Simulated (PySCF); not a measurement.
## NMR shielding calculation of C3H2O3

- system: C3H2O3, SMILES O=c1occo1
- method: GIAO B3LYP/pcSseg-1 NMR shielding, non-relativistic, gas phase (PySCF 2.14.0)

The geometry comes from this level: GFN2-xTB, MD frame at 3600 fs, 200 K. Figures and captions count atoms from 1; the log counts them from 0 in places.

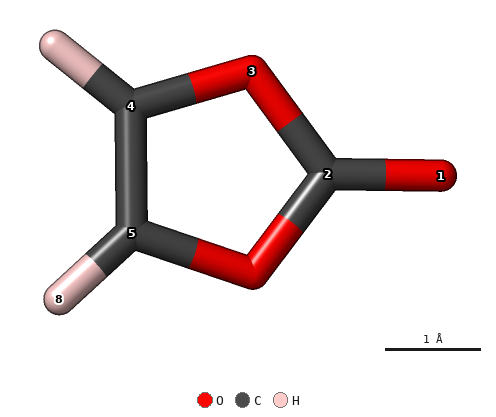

Figure 1. The structure (stick view, seen on its broad side; atoms are numbered from 1 in the order of the input). Bond lengths as drawn: C–C 1.35 Å, C–H 1.02 to 1.04 Å and C–O 1.20 to 1.36 Å.

## Results in brief

| quantity | value |
| --- | --- |
| outcome | converged |
| total energy | −341.134450 hartree |
| HOMO | −7.21 eV |
| LUMO | −0.66 eV |
| dipole moment | 4.94 D |
| isotropic shielding, O | 45.4 to 105.4 ppm |
| isotropic shielding, C | 25.0 to 41.3 ppm |
| isotropic shielding, H | 25.1 to 25.2 ppm |
| hardware | 1 CPU thread, shared host |
| wall time | 5.6 s |
| peak memory | 0.53 GiB |

## Input
```
{"job": {"kind": "nmr", "xc": "B3LYP", "basis": "pcSseg-1", "pop": false}, "charge": 0, "multiplicity": 1}
O      2.246976    -2.144206     2.457231
C      1.690251    -1.111147     2.217544
O      2.200463    -0.051953     1.560251
C      1.286738     0.932199     1.501748
C      0.231966     0.525573     2.237853
O      0.457099    -0.777955     2.572357
H      1.415195     1.804358     0.988870
H     -0.711129     0.938923     2.405731
```

The first line tells a small driver script what to run in PySCF; the rest is the geometry in Å.

Command:
```bash
OMP_NUM_THREADS=1 python <driver script> task.json out
```

## What the program printed
```
coarse grid: 7760 points
cycle   1  E = -340.8701743960  dE =  1.574e+00  |g| = 1.029e+00  |ddm| = 2.711e+00
cycle   2  E = -340.3389759677  dE =  5.312e-01  |g| = 1.977e+00  |ddm| = 1.707e+00
cycle   3  E = -341.0328114049  dE = -6.938e-01  |g| = 3.654e-01  |ddm| = 1.336e+00
cycle   4  E = -341.0554833947  dE = -2.267e-02  |g| = 1.066e-01  |ddm| = 2.636e-01
cycle   5  E = -341.0572832374  dE = -1.800e-03  |g| = 1.656e-02  |ddm| = 5.414e-02
cycle   6  E = -341.0573425529  dE = -5.932e-05  |g| = 5.734e-03  |ddm| = 1.492e-02
cycle   7  E = -341.0573486443  dE = -6.091e-06  |g| = 1.685e-03  |ddm| = 4.098e-03
final grid: 77992 points
cycle   8  E = -341.1344416480  dE = -2.578e-05  |g| = 6.500e-03  |ddm| = 1.436e-02
cycle   9  E = -341.1344271942  dE =  1.445e-05  |g| = 1.076e-02  |ddm| = 1.067e-02
cycle  10  E = -341.1344493709  dE = -2.218e-05  |g| = 1.754e-03  |ddm| = 7.228e-03
cycle  11  E = -341.1344499263  dE = -5.554e-07  |g| = 3.130e-04  |ddm| = 1.124e-03
cycle  12  E = -341.1344499420  dE = -1.574e-08  |g| = 1.039e-04  |ddm| = 2.338e-04
cycle  13  E = -341.1344499440  dE = -1.980e-09  |g| = 3.044e-05  |ddm| = 8.072e-05
cycle  14  E = -341.1344499442  dE = -1.752e-10  |g| = 1.244e-05  |ddm| = 2.947e-05
```

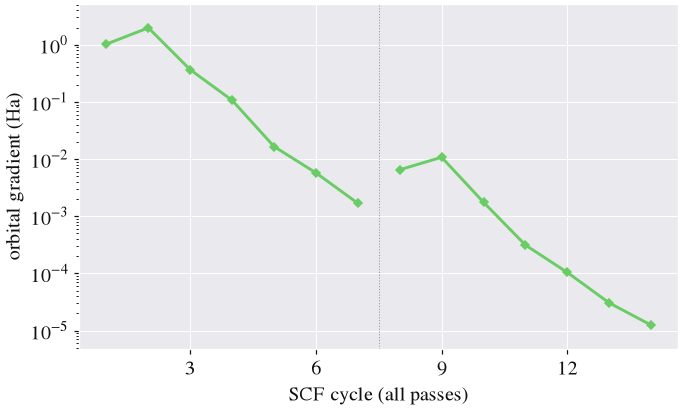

Figure 2. Convergence of the self-consistent field: orbital gradient against the SCF cycle. The dotted line marks the change from a coarse to the final integration grid. The first 7 cycles use a coarse grid, the final grid takes over at cycle 8, and the field converges after 14 cycles in all.

```
converged SCF energy = -341.1344499442

GIAO shielding tensors (ppm)
atom      isotropic    diamagn.    paramagn.     s11        s22        s33       span
  0 O       45.389     395.024    -349.635   -130.833    -45.338    312.338    443.171
  1 C       25.017     248.640    -223.623    -69.225     32.744    111.530    180.755
  2 O      104.701     397.886    -293.184    -42.343    127.531    228.916    271.258
  3 C       41.268     253.569    -212.302    -56.114     67.276    112.641    168.756
  4 C       39.639     256.404    -216.765    -50.101     63.664    105.354    155.454
  5 O      105.448     396.600    -291.152    -34.370    117.148    233.567    267.937
  6 H       25.190      32.886      -7.696     24.508     24.749     26.313      1.805
  7 H       25.071      32.337      -7.266     24.032     25.117     26.063      2.031
```

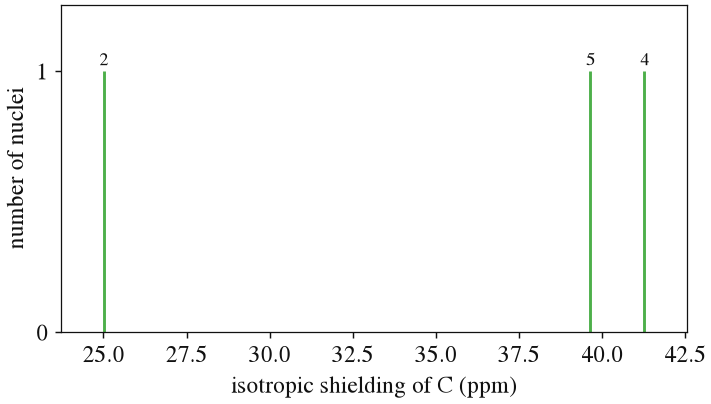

Figure 3. Isotropic shieldings of the carbon nuclei in this fixed geometry, labelled by atom number; shielding grows to the right, so chemical shift grows to the left. The least shielded is C2 (25.0 ppm), the most shielded C4 (41.3 ppm).

Hardware used: one thread of Intel Xeon Platinum 8581C. The machine was shared with other jobs.
